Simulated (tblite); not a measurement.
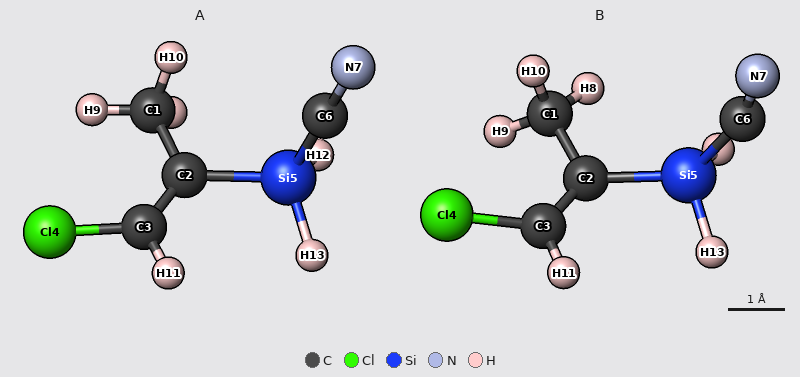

Two geometries of C₄H₆ClNSi (charge −1, multiplicity 2), drawn at one scale. One is the start of a relaxation, the other its converged end. The picture is a ball-and-stick view, seen at a tilt.

The calculation used tblite, GFN2-xTB geometry optimisation, gas phase. 

### Which of the two is the end point?

Structure B is the relaxed one. The largest move after the best rigid fit is that of H10, 0.77 Å. Largest moves by element: H 0.77 Å, Cl 0.35 Å, N 0.33 Å, C 0.33 Å, Si 0.08 Å. Near-neighbour distances that change, for instance: C6–N7 1.458 → 1.170 Å, C3–Cl4 1.705 → 1.763 Å, C3–H11 1.089 → 1.076 Å, C1–C2 1.515 → 1.505 Å. Among the angles between lasting bonds that change: Si5–C6–N7 179.5° → 161.6°, C2–Si5–C6 111.5° → 128.0°, C6–Si5–H12 110.4° → 102.0°. Among other motions, groups turn about C1–C2 by about 40°. Over 98 geometry steps the energy falls by 242.8 kJ/mol.

Timing: the GFN2-xTB geometry optimisation behind this (13 atoms in its input) needed 0.56 s of wall time on one thread of Arm Neoverse V2, with a peak memory of 0.18 GiB. The host was shared with other jobs, which can slow a run.
